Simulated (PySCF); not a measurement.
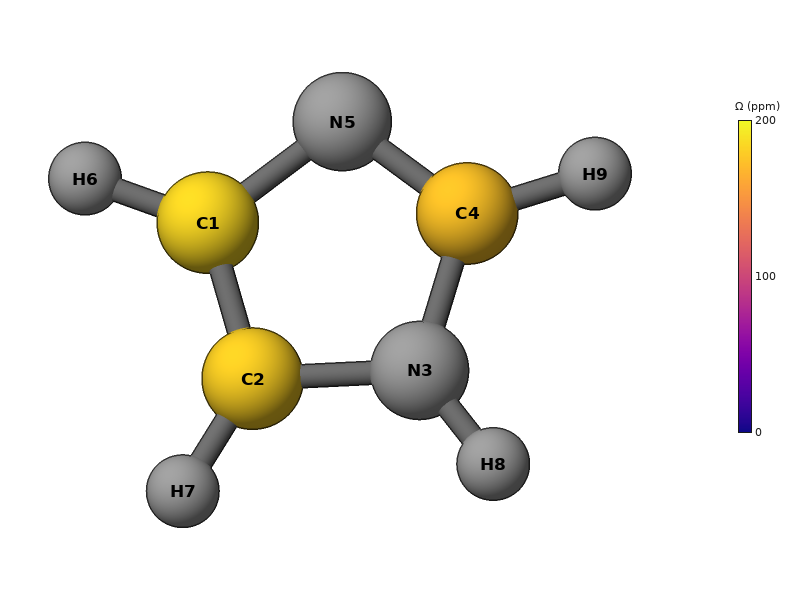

The C atoms are coloured by the span of their shielding tensor. Computed geometry: PBE0-D3(BJ)/def2-SVP optimisation. No frequency run is at hand to confirm it as a minimum. Level of theory: GIAO HF/pcSseg-2 NMR shielding, non-relativistic, gas phase (PySCF 2.14.0). Principal shieldings σ11 ≤ σ22 ≤ σ33, span Ω = σ33 − σ11, skew κ = 3(σiso − σ22)/Ω.

Give the shielding tensors of the C atoms.

| atom | σ11 | σ22 | σ33 | σiso | Ω | κ |
| --- | --- | --- | --- | --- | --- | --- |
| C1 | −41.0 | 55.1 | 143.9 | 52.6 | 184.9 | −0.04 |
| C2 | −25.4 | 78.9 | 155.5 | 69.7 | 180.8 | −0.15 |
| C4 | −45.7 | 52.3 | 128.7 | 45.1 | 174.4 | −0.12 |

Shieldings and span in ppm.

The HF/pcSseg-2 NMR shielding run behind this (9 atoms in its input) took 7.1 s on one thread of Arm Neoverse V2, with a peak memory of 0.8 GiB. The host was shared with other jobs.
